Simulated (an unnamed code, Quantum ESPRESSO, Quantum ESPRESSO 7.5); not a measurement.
# Charging 1T-TiSSe, 1 layer

How does the Fermi level of 1T-TiSSe, 1 layer move as charge is added against a counter-electrode?

Calculated with Quantum ESPRESSO 7.5; plane-wave DFT, PBE, GBRV ultrasoft pseudopotentials (geometry by the unnamed code with PAW datasets; geometry under PBE).

## Step 1: Set-up

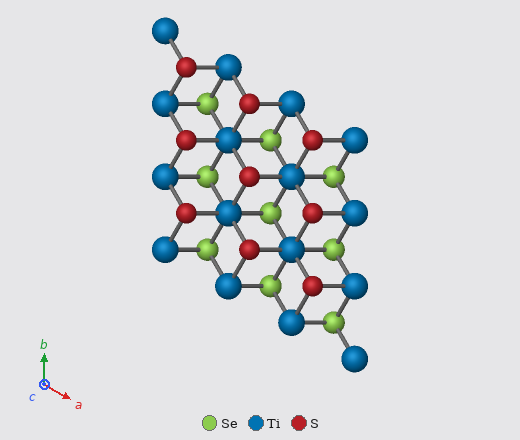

Start, viewed from above; selenium green, titanium blue, sulfur red. 3×3×1 cells are drawn. Some periodic images of atoms are drawn too.

The cell holds 3 atoms: 1 Se, 1 Ti and 1 S. Its edges and angles: a = 3.475 Å, b = 3.475 Å, c = 19.255 Å, α = 90.0°, β = 90.0°, γ = 120.0°. It derives from TiSSe. Vacuum lies along c.

This sheet is a model structure: its symmetry is held, and its stability is not tested here.

## Step 2: Geometry from the unnamed code

A relaxation in the unnamed code fixes the structure of this slab for the runs on it.

Input file input.yaml:

```yaml
crystal:
  lattice:
    - [3.475, 0.0, 0.0]
    - [-1.7375, 3.0094382782, 0.0]
    - [0.0, 0.0, 19.2548114502]
  atoms:
    - { symbol: Se, position: [0.6666666667, 0.3333333333, 0.4154805681] }
    - { symbol: Ti, position: [0.0, 0.0, 0.5061870938] }
    - { symbol: S, position: [0.3333333333, 0.6666666667, 0.5845194319] }
kpoints:
  mp_grid: { grid: [12, 12, 1] }
hamiltonian:
  xc: pbe
scf:
  occupations: { method: fermi_dirac, width: 0.05 }
  convergence: { dr2_threshold: 1.0e-08 }
efield:
  axis: 3
  dipole_correction: true
  ramp_position: 0.97
  ramp_width: 0.04
relax:
  f_tol: 0.01
  cell: { fix: [c, alpha, beta] }
output:
  write_potential: true
  write_density: true
  volumetric_format: npy
```

On the command line:

```console
$ dft run input.yaml --threads 4 --pin off --max-ram 8192MiB --backend cpu --events-out ev --progress --plain --runs-dir out
```

Numbers of over 12 decimals in the logs are rounded to 6 here.

The log of the run:

```text
Warning: relax.cell: scf.convergence.dr2_threshold = 1e-8 eV is looser than the 3e-10 eV advised for a relaxation that steers and ends on the stress (1e-10 eV for each atom of the cell: 3). What an SCF threshold leaves in a stress goes as its square root, and in the free energy as the threshold itself, and one threshold admits the most on a small cell: [figures from the program's tests cut] Set scf.convergence.dr2_threshold to 3e-10 eV or tighter. The threshold is an SCF's pass mark: one that does not reach it within its budget of iterations ends unconverged, or closes short of it on a stop that the run arms, and scf.convergence.dr2_threshold's page says what that costs each kind of run
Engine: dft, aarch64-unknown-linux-gnu
Pseudopotentials: kind: paw
Pseudopotential: Se, paw, valence charge 16, recommended cutoff 420 eV (normal), Se.paw
Pseudopotential: Ti, paw, valence charge 12, recommended cutoff 420 eV (normal), Ti.paw
Pseudopotential: S, paw, valence charge 6, recommended cutoff 420 eV (normal), S.paw
Functional definition: PBE
  parameter kappa = 0.804
  parameter beta = 0.066725
  exchange = pbe_x(kappa = kappa, mu = beta*pi^2/3)
  correlation = pbe_c(beta = beta)
Crystal: 3 atoms, lattice volume = 201.363 Å³
Basis set: ecut = 420 eV, 3947 PW (Γ), exchange–correlation on 48×48×270 points (8 copies of the dense FFT grid, shifted against one another)
Bands: 21, of which v1, the nominal top of the filled ones, is band 17 counted from 1 (16 counted from 0)
Symmetry: 6 space group operations
Space group: P3m1 (ITA 156), of the structure as read, at distance tolerance 5.9e-5 Å
k-points: 19 of 144 (time reversal used)
Non-local potential: Se, projectors of the file, l = 0: 2, l = 1: 2, l = 2: 3, l = 3: 1
Non-local potential: Ti, projectors of the file, l = 0: 3, l = 1: 2, l = 2: 3, l = 3: 1
Non-local potential: S, projectors of the file, l = 0: 2, l = 1: 2, l = 2: 2
PAW form: soft (Blöchl's): semilocal exchange-correlation on the pseudo side does not see the compensation charge
PAW one-centre angular grid: Se, 590 points (default); XC on 64 Gauss nodes
PAW one-centre angular grid: Ti, 590 points (default); XC on 64 Gauss nodes
PAW one-centre angular grid: S, 110 points (default); XC on 64 Gauss nodes
Initial density: superposition of atomic densities (neutral atoms: chi_scale 0, normalization atom), corrected by the library's trained network
Initial wavefunctions: pseudopotential atomic-orbital guess
Functional: x = pbe(κ = 0.804, μ = 0.219515), c = pbe(β = 0.066725)
SCF iter   1: F=—  HF=-8874.259629 eV  |F-HF|=—  |Δ(HF+E_count)|=         —  Δρ=2.37e-3  dr2=1.21e-1  ethr=1.77e-3  p=-0.045 e·Å  D=-4.02e-2 V/Å  ΔV_dip=0.77 eV  dr2_dipole=3.60e-2  V_vac-E_F(+/−)=6.01/5.24 eV  ⟨swp⟩=7.8  Hψ=2082  notcnv=0
efield: sawtooth ramp at fractional position 0.9700 (set: `efield.ramp_position`, or a place that a band, a saddle search or an elastic batch's reference lends), width 0.0400; the density the first Hamiltonian is built on has a dipole p = -0.045 e·Å; the dipole correction subtracts the counter field D = -4.02e-2 V/Å, which shifts the + side's vacuum level by +0.77 eV against the − side's; the planar-averaged density in the ramp window peaks in size at 4.7e-5 e/Å³
preconditioner: auto → LDOS  [metal: Δε(μ)=0.048 eV  Ē_g=6.467 eV  σ=0.050 eV  W_gap=0.23  n_scr=12 (ndim 8)  ℏωp=10.5 eV  f_vac=0.651  D(μ)=1.10/eV (n_scr^D=6)  β→1.0]
SCF iter   2: F=—  HF=-8874.269278 eV  |F-HF|=—  |Δ(HF+E_count)|=   9.65e-3  Δρ=3.45e-3  dr2=2.04e-1  ethr=3.56e-4  p=0.011 e·Å  D=9.64e-3 V/Å  ΔV_dip=-0.19 eV  dr2_dipole=5.84e-2  V_vac-E_F(+/−)=5.56/5.75 eV  ⟨swp⟩=2.5  Hψ=670  notcnv=0
SCF iter   3: F=—  HF=-8874.251417 eV  |F-HF|=—  |Δ(HF+E_count)|=   1.79e-2  Δρ=1.13e-3  dr2=2.08e-2  ethr=3.56e-4  p=-0.011 e·Å  D=-9.64e-3 V/Å  ΔV_dip=0.19 eV  dr2_dipole=6.31e-3  V_vac-E_F(+/−)=5.66/5.48 eV  ⟨swp⟩=2.0  Hψ=532  notcnv=0
SCF iter   4: F=—  HF=-8874.249382 eV  |F-HF|=—  |Δ(HF+E_count)|=   2.03e-3  Δρ=2.01e-4  dr2=1.57e-4  ethr=6.12e-5  p=-0.021 e·Å  D=-1.89e-2 V/Å  ΔV_dip=0.36 eV  dr2_dipole=4.56e-6  V_vac-E_F(+/−)=5.74/5.38 eV  ⟨swp⟩=2.0  Hψ=469  notcnv=0
SCF iter   5: F=—  HF=-8874.249469 eV  |F-HF|=—  |Δ(HF+E_count)|=   8.69e-5  Δρ=3.96e-5  dr2=2.34e-6  ethr=4.61e-7  p=-0.020 e·Å  D=-1.84e-2 V/Å  ΔV_dip=0.35 eV  dr2_dipole=1.76e-7  V_vac-E_F(+/−)=5.73/5.37 eV  ⟨swp⟩=2.0  Hψ=547  notcnv=0
SCF iter   6: F=—  HF=-8874.249532 eV  |F-HF|=—  |Δ(HF+E_count)|=   6.32e-5  Δρ=1.40e-5  dr2=5.80e-7  ethr=6.87e-9  p=-0.021 e·Å  D=-1.84e-2 V/Å  ΔV_dip=0.36 eV  dr2_dipole=5.36e-10  V_vac-E_F(+/−)=5.73/5.37 eV  ⟨swp⟩=2.1  Hψ=710  notcnv=0
SCF iter   7: F=—  HF=-8874.249533 eV  |F-HF|=—  |Δ(HF+E_count)|=   5.96e-7  Δρ=3.63e-6  dr2=1.90e-8  ethr=1.71e-9  p=-0.020 e·Å  D=-1.84e-2 V/Å  ΔV_dip=0.35 eV  dr2_dipole=5.07e-10  V_vac-E_F(+/−)=5.73/5.37 eV  ⟨swp⟩=3.0  Hψ=780  notcnv=0
SCF iter   8: F=-8874.249533 eV  HF=-8874.249533 eV  |F-HF|=1.24e-8  |Δ(HF+E_count)|=   7.28e-8  Δρ=8.84e-7  dr2=1.81e-9  ethr=2.94e-11  p=-0.020 e·Å  D=-1.84e-2 V/Å  ΔV_dip=0.35 eV  dr2_dipole=6.09e-11  V_vac-E_F(+/−)=5.73/5.37 eV  ⟨swp⟩=9.0  Hψ=2454  notcnv=0
SCF 1 converged in 8 iterations: F = -8874.249533 eV  dr2 = 1.81e-9
  greatest PAW one-centre occupation: 1.000 electrons in one spin orbital (limit 2), on the Se atom at site 0 (counted from 0), in its partial waves of l = 2
relax step   1: F+E_penalty+E_count = -8874.24953302 eV  Δ(F+E_penalty+E_count) = +0.000e0 eV  max|allowed force component| = 1.592e0 eV/Å  Δτ_max = 0.0000 Å  P = -2.247 GPa  Ω = 201.363 Å³  fix = [c, alpha, beta]  reactions: c -3.616 GPa  (8 SCF iters, accepted)
Crystal: 3 atoms, lattice volume = 201.471 Å³
Initial density: handed on by an earlier stage of this run
Initial wavefunctions: those handed on with the density
iter 1 solved again at ethr=8.02e-4 eV; its pass at ethr=3.10e-3 eV (dr2=2.73e-1 eV) is discarded
SCF iter   1: F=—  HF=-8874.473286 eV  |F-HF|=—  |Δ(HF+E_count)|=         —  Δρ=7.31e-3  dr2=2.82e-1  ethr=8.02e-4  p=-0.021 e·Å  D=-1.84e-2 V/Å  ΔV_dip=0.35 eV  dr2_dipole=3.21e-3  V_vac-E_F(+/−)=5.86/5.50 eV  ⟨swp⟩=1.2  Hψ=2393  notcnv=0
[...]
SCF iter   6: F=—  HF=-8874.466473 eV  |F-HF|=—  |Δ(HF+E_count)|=   5.34e-5  Δρ=1.71e-5  dr2=5.09e-7  ethr=1.60e-8  p=-0.007 e·Å  D=-5.99e-3 V/Å  ΔV_dip=0.12 eV  dr2_dipole=5.91e-8  V_vac-E_F(+/−)=5.55/5.43 eV  ⟨swp⟩=2.6  Hψ=695  notcnv=0
SCF iter   7: F=—  HF=-8874.466473 eV  |F-HF|=—  |Δ(HF+E_count)|=   3.36e-7  Δρ=4.52e-6  dr2=2.99e-8  ethr=1.50e-9  p=-0.007 e·Å  D=-6.03e-3 V/Å  ΔV_dip=0.12 eV  dr2_dipole=4.99e-11  V_vac-E_F(+/−)=5.55/5.43 eV  ⟨swp⟩=2.3  Hψ=599  notcnv=0
SCF iter   8: F=-8874.466473 eV  HF=-8874.466473 eV  |F-HF|=4.69e-9  |Δ(HF+E_count)|=   4.63e-8  Δρ=1.10e-6  dr2=2.06e-9  ethr=2.94e-11  p=-0.007 e·Å  D=-6.03e-3 V/Å  ΔV_dip=0.12 eV  dr2_dipole=1.57e-11  V_vac-E_F(+/−)=5.55/5.43 eV  ⟨swp⟩=9.2  Hψ=2568  notcnv=0
SCF 3 converged in 8 iterations: F = -8874.466473 eV  dr2 = 2.06e-9
relax step   3: F+E_penalty+E_count = -8874.46647290 eV  Δ(F+E_penalty+E_count) = -3.261e-2 eV  max|allowed force component| = 1.675e-1 eV/Å  Δτ_max = 0.0607 Å  P = -0.123 GPa  Ω = 201.470 Å³  energy of the carried Pulay correction = -1.931e-6 eV  fix = [c, alpha, beta]  reactions: c -0.185 GPa  (8 SCF iters, accepted)
[...]
relax step   4: F+E_penalty+E_count = -8874.46798402 eV  Δ(F+E_penalty+E_count) = -1.511e-3 eV  max|allowed force component| = 5.778e-2 eV/Å  Δτ_max = 0.0087 Å  P = -0.021 GPa  Ω = 201.491 Å³  energy of the carried Pulay correction = -2.302e-6 eV  fix = [c, alpha, beta]  reactions: c -0.042 GPa  (7 SCF iters, accepted)
[...]
relax step   5: F+E_penalty+E_count = -8874.46815014 eV  Δ(F+E_penalty+E_count) = -1.661e-4 eV  max|allowed force component| = 1.379e-3 eV/Å  Δτ_max = 0.0038 Å  P = +0.004 GPa  Ω = 201.609 Å³  energy of the carried Pulay correction = -4.424e-6 eV  fix = [c, alpha, beta]  reactions: c +0.002 GPa  (7 SCF iters, accepted)
Initial wavefunctions: pseudopotential atomic-orbital guess (no wavefunctions were taken with the density)
iter 1 solved again at ethr=1.13e-7 eV; its pass at ethr=3.10e-3 eV (dr2=3.84e-5 eV) is discarded
SCF iter   1: F=—  HF=-8874.467253 eV  |F-HF|=—  |Δ(HF+E_count)|=         —  Δρ=5.93e-5  dr2=1.64e-7  ethr=1.13e-7  p=-0.003 e·Å  D=-3.03e-3 V/Å  ΔV_dip=0.06 eV  dr2_dipole=3.17e-10  V_vac-E_F(+/−)=5.49/5.44 eV  ⟨swp⟩=4.1  Hψ=3313  notcnv=0
efield: sawtooth ramp at fractional position 0.9700 (set: `efield.ramp_position`, or a place that a band, a saddle search or an elastic batch's reference lends), width 0.0400; the density the first Hamiltonian is built on has a dipole p = -0.003 e·Å; the dipole correction subtracts the counter field D = -3.03e-3 V/Å, which shifts the + side's vacuum level by +0.06 eV against the − side's; the planar-averaged density in the ramp window peaks in size at 5.5e-6 e/Å³
preconditioner: auto → LDOS  [insulator: Δε(μ)=0.189 eV  Ē_g=6.814 eV  σ=0.050 eV  W_gap=0.63  n_scr=12 (ndim 8)  ℏωp=10.5 eV  f_vac=0.666  D(μ)=0.56/eV (n_scr^D=4)  ε∞_Penn≈3.4  β→1.0]
SCF iter   2: F=—  HF=-8874.468156 eV  |F-HF|=—  |Δ(HF+E_count)|=   9.03e-4  Δρ=4.87e-6  dr2=2.16e-7  ethr=4.82e-10  p=-0.003 e·Å  D=-3.04e-3 V/Å  ΔV_dip=0.06 eV  dr2_dipole=1.31e-8  V_vac-E_F(+/−)=5.49/5.44 eV  ⟨swp⟩=3.2  Hψ=849  notcnv=0
SCF iter   3: F=—  HF=-8874.468156 eV  |F-HF|=—  |Δ(HF+E_count)|=   3.82e-8  Δρ=9.13e-6  dr2=6.82e-7  ethr=4.82e-10  p=-0.003 e·Å  D=-3.00e-3 V/Å  ΔV_dip=0.06 eV  dr2_dipole=8.89e-8  V_vac-E_F(+/−)=5.49/5.44 eV  ⟨swp⟩=2.0  Hψ=521  notcnv=0  recentre
SCF iter   4: F=-8874.468156 eV  HF=-8874.468155 eV  |F-HF|=1.15e-6  |Δ(HF+E_count)|=   1.21e-6  Δρ=8.78e-7  dr2=4.31e-9  ethr=2.94e-11  p=-0.003 e·Å  D=-3.03e-3 V/Å  ΔV_dip=0.06 eV  dr2_dipole=8.95e-10  V_vac-E_F(+/−)=5.49/5.44 eV  ⟨swp⟩=9.8  Hψ=2985  notcnv=0
SCF 6 converged in 4 iterations: F = -8874.468156 eV  dr2 = 4.31e-9
relax step   6: F+E_penalty+E_count = -8874.46815581 eV  Δ(F+E_penalty+E_count) = -5.666e-6 eV  max|allowed force component| = 1.390e-3 eV/Å  Δτ_max = 0.0000 Å  P = +0.004 GPa  Ω = 201.609 Å³  fix = [c, alpha, beta]  reactions: c +0.002 GPa  stress off target by 5.54e-3 GPa on what of the cell is left free  SCF on the basis re-selected at this cell (its energy is not comparable with the rows above)  (4 SCF iters)
basis re-selected at this cell: Δ(F+E_penalty+E_count) = -5.666e-6 eV, ΔP = +0.000 GPa vs the last step (what re-selecting the basis moved, of the pressure what is left beyond the Pulay correction that the steps carried, after the strain that the cell walked since its last selection, with what the two solves' SCF thresholds leave and, on support functions, any second-order correction that the steps lacked; it is no m [...]
WARN: The input density's exchange-correlation potential varies sharply where the density is thin. Do not read a vacuum level from v_tot or v_xc, or from such a field of the output density. On a cell that repeats whose density bears no net charge and no dipole along the vacuum's axis use v_es (v_loc + v_h of the components); under efield.dipole_correction with no amplitude use v_es + v_field, which holds any external [...]
SCF converged after 4 iterations
Free energy (F): -8874.468156 eV
Harris-Foulkes:  -8874.468155 eV  (|F-HF|=1.15e-6)
Internal energy: -8874.463303 eV  (E = F + TS)
E sigma→0 (E₀):  -8874.465730 eV
Entropy (-TS):   -0.004853 eV (-1.618 meV/atom)
Fermi energy:    -1.121996 eV
Dipole field:    D = -0.002993 V/Å  (p = -0.003335 e·Å, saw-weighted, corrected)
Work function:   Φ+ = 5.4943 eV   Φ− = 5.4367 eV
Levels:          The Fermi level and band energies are counted from a zero that moves with the ramp; work functions are not
--- Per-component energies (eV) ---
  E_band       = -911.985001
  E_kinetic    = 496.631953
  E_local      = -22877.878243  (includes V_loc(G=0)·N_el)
  E_nonlocal   = -561.148721
  E_hartree    = 11146.693817
  E_xc         = -299.311971
  E_vxc        = -308.180347  (∫ρ·V_xc dr)
  E_paw        = -3557.912215  (= ΣΔE_a)
  E_vpaw       = 45.226366  (= ΣTr[D̂ρ^β])
  E_aug_tail   = -0.000483  (compensation charges beyond the density's cutoff)
  E_efield     = 0.000005  (sawtooth field / dipole correction)
  E_vefield    = -0.020382  (∫n·V_field dr)
  E_ewald      = 6778.462554
  E_smearing   = -0.004853  (= −TS)
  E_closure    = -0.000000  (closes the sum)
  Σ components = -8874.468156   (vs F -8874.468156, Δ=0.00e0)
--- Forces (eV/Å), atoms counted from 1 ---
  atom   1  Se     0.00000000     0.00000000    -0.00139899
  atom   2  Ti    -0.00000000    -0.00000000     0.00091393
  atom   3  S      0.00000000    -0.00000000     0.00045883
  max |Σ_I F_I| component: 2.62e-5 eV/Å
--- Stress (GPa, compression-positive) ---
        0.005542       0.000000       0.000000
        0.000000       0.005542       0.000000
        0.000000       0.000000       0.002344
  P = ⅓ Tr σ = 0.0045 GPa (0.045 kbar)
--- Band table (eV; the first three rows and the last of 19) ---
  k-point 0: bands = [... 13 lower, -3.8353, -2.6559, -0.7870, -0.7870, -0.7054, -0.7054, -0.1169, 2.3961]
  k-point 1: bands = [... 13 lower, -3.8155, -2.4639, -1.5801, -1.2737, -0.5288, -0.2427, 0.0962, 2.0529]
  k-point 2: bands = [... 13 lower, -3.7728, -2.7740, -2.1783, -1.7318, -0.6120, 0.1281, 0.3179, 1.5997]
  k-point 18: bands = [... 13 lower, -5.0886, -3.8517, -3.5610, -3.4321, -0.0548, 0.2463, 0.3910, 1.7174]
--- Relaxed structure (5 steps of the walk, 5 accepted, 1 SCFs on fresh bases) ---
  F+E_penalty+E_count = -8874.46815581 eV   max|allowed force component| = 1.390e-3 eV/Å   (the final SCF, on the basis selected at the relaxed cell)
  cell:  # Å, volume = 201.6091 Å³
    - [3.477124, 0.0, 0]
    - [-1.738562, 3.011278, 0]
    - [0, 0, 19.2548114502]
  atoms:
    - { symbol: Se, position: [0.666667, 0.333333, 0.422677] }
    - { symbol: Ti, position: [6.109061718095577e-19, 0, 0.507047] }
    - { symbol: S, position: [0.333333, 0.666667, 0.576463] }
```

Elapsed: 9.5 s, on 4 threads of Arm Neoverse V2, shared host; peak memory 0.51 GiB; 36 s of CPU time.

Relaxation path:

| step | energy less that of the first step (eV) | largest force component (eV/Å) | pressure (GPa) | volume (Å³) |
| --- | --- | --- | --- | --- |
| 1 | 0.0000 | 1.5916 | -2.25 | 201.36 |
| 2 | -0.1843 | 0.8117 | 0.78 | 201.47 |
| 3 | -0.2169 | 0.1675 | -0.12 | 201.47 |
| 4 | -0.2185 | 0.0578 | -0.02 | 201.49 |
| 5 | -0.2186 | 0.0014 | 0.00 | 201.61 |
| 6* | -0.2186 | 0.0014 | 0.00 | 201.61 |

Relaxation steps marked * repeat the geometry before them on a plane-wave basis chosen anew for their cell, so energy and pressure can jump there.

Forces are held to the 6 operations that the run works with; a distortion that breaks them can't arise in this run.

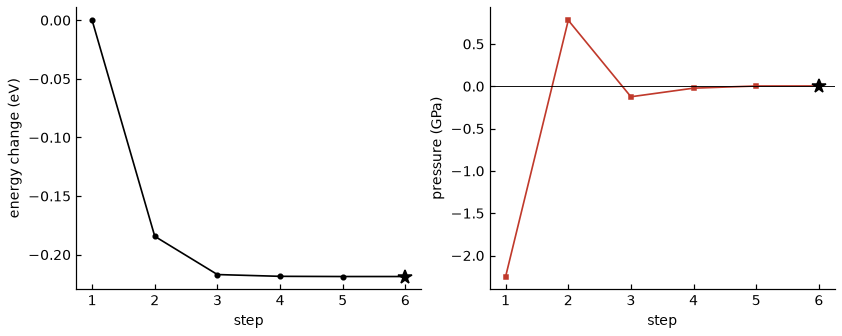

Energy and pressure along the relaxation. Stars mark steps on a basis chosen anew.

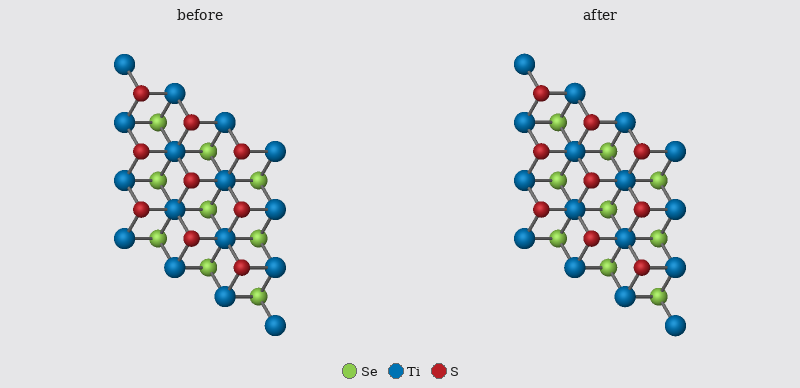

Before and after, at one scale.

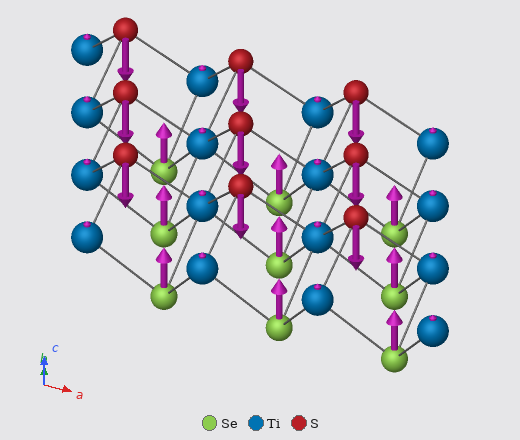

Displacements in the relaxation, exaggerated, measured against the changing cell; the longest in the cell stands for 0.16 Å. 3×3×1 cells are drawn. Some periodic images of atoms are drawn too.

| cell as run | before | after | change |
| --- | --- | --- | --- |
| a (Å) | 3.475 | 3.477 | +0.1 % |
| b (Å) | 3.475 | 3.477 | +0.1 % |

The atoms that moved most (Å, along periodic axes as changes of fractional coordinates times the final cell, across vacuum about the mean position):

```csv
atom,dx,dy,dz,length
S3,0.000,0.000,-0.155,0.155
Se1,0.000,0.000,0.139,0.139
Ti2,0.000,0.000,0.017,0.017
```

Final coordinates:

```cif
data_structure
_symmetry_space_group_name_H-M 'P 1'
_symmetry_Int_Tables_number 1
_cell_length_a 3.4771
_cell_length_b 3.4771
_cell_length_c 19.2548
_cell_angle_alpha 90.000
_cell_angle_beta 90.000
_cell_angle_gamma 120.000
_cell_volume 201.61
loop_
_atom_site_label
_atom_site_type_symbol
_atom_site_fract_x
_atom_site_fract_y
_atom_site_fract_z
_atom_site_occupancy
Se1 Se 0.66667 0.33333 0.42268 1
Ti2 Ti 0.00000 0.00000 0.50705 1
S3 S 0.33333 0.66667 0.57646 1
```

Read from the output:

```
free energy                     : -8874.4682 eV
energy at zero smearing         : -8874.4657 eV
smearing term TS                : 0.004853 eV
Fermi energy                    : -1.122 eV
symmetry operations             : 6
work function of the upper face : 5.494 eV
work function of the lower face : 5.437 eV
dipole along the normal         : -0.003335 e·Å
```

[end of part 1 of 5]

[Logs are printed without paths, hosts, clocks, repeated set-up lines and the standing remarks that a program may print on its own settings, such as how far it seeks lower states.]

[Hosts, paths, dates, database ids (printed as entryN), source tags and the programs' standing remarks are cut or masked in the printed files.]

[Maps of the electrostatic potential energy from the unnamed code leave out the sawtooth potential of an applied field or a dipole correction, so their vacuum need not be flat; planar profiles and work functions include it.]
